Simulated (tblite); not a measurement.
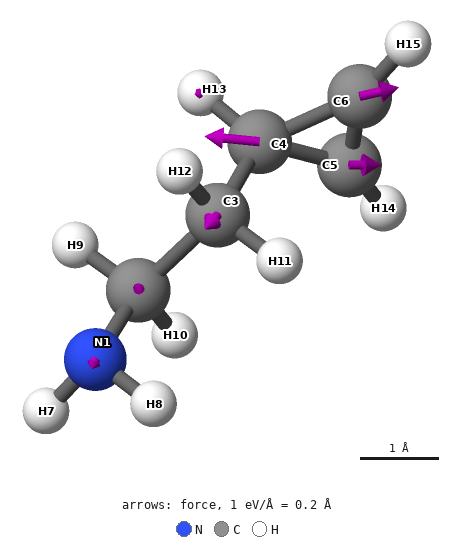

Starting geometry of C5H9N with the computed forces as purple arrows. The picture is a ball-and-stick view, seen from a free direction.

Computed with GFN2-xTB geometry optimisation, gas phase in tblite 0.8.0. 

### Is this structure relaxed? If not, where do the atoms go?

It isn't relaxed: the largest force vector, on a C atom, is 3.59 eV/Å. The final displacements follow the starting forces only in part (cosine between the two patterns 0.56). An H atom moves most after the best rigid fit: 0.076 Å. Largest moves by element: H 0.076 Å, C 0.065 Å, N 0.011 Å. Some distances before and after: C–C 1.426 → 1.500 Å, C–C 1.479 → 1.515 Å, C–N 1.443 → 1.455 Å, H–N 1.025 → 1.014 Å. Bond angles that change, for instance: N–C–H 110.0° → 113.2°, C–C–H 148.6° → 145.5°, C–C–C 54.4° → 51.3°. The energy falls by 5.69 kcal/mol in 25 geometry steps.
